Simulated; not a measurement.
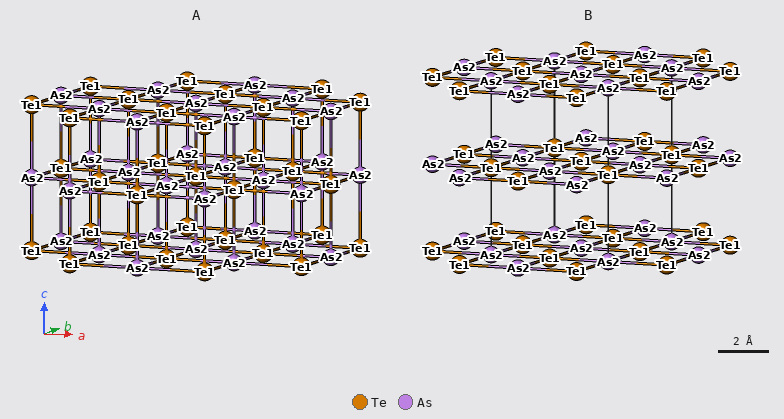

Two geometries of solid TeAs (a generated structure, set up in Fmmm) (coarse preliminary run), drawn at one scale. One is the start of a relaxation, the other its converged end. Style: ball-and-stick. Shown: the conventional cell (4 times the calculation's cell), slightly off an axis. Lengths and directions refer to the drawn axes.

The calculation used an electronic-structure code, DFT PBE, scalar-relativistic, plane waves, PAW. Set-up: plane-wave cutoff 420 eV; k-point mesh 6 × 6 × 6; occupations gaussian; smearing width 0.1 eV; no spin polarisation; cell and atoms relaxed; force threshold 0.04 eV/Å; at most 70 steps.

### Which of the two is the end point?

Structure A is the relaxed one. The energy falls by 452 meV per atom in 6 accepted moves (7 points after the start). All forces vanish by symmetry, so only the cell relaxes. Pressure: 2.90 GPa at the start and 0.10 GPa at the end. At 1 point the geometry stayed and the basis and grid were re-selected for the new cell (energy shift of 0.9 meV per atom at most each time). No atom moves by more than 0.005 Å relative to the cell. The volume changes by −10.2 %, with a 5.130 → 5.906 Å (+15.1 %), b 6.370 → 5.916 Å (−7.1 %), c 7.042 → 5.916 Å (−16.0 %). Near-neighbour distances that change, for instance: Te1–As2 3.521 → 2.958 Å, Te1–As2 (another image) 2.565 → 2.953 Å, Te1–As2 (another image) 3.185 → 2.958 Å. Within 0.06 Å the space group is Fmmm at the start and Fm-3m at the end; at a tighter tolerance small leftover displacements or strains of the cell lower it. The run took 19 s on 1 thread of Arm Neoverse V2, on a shared host, peak memory 0.37 GiB.
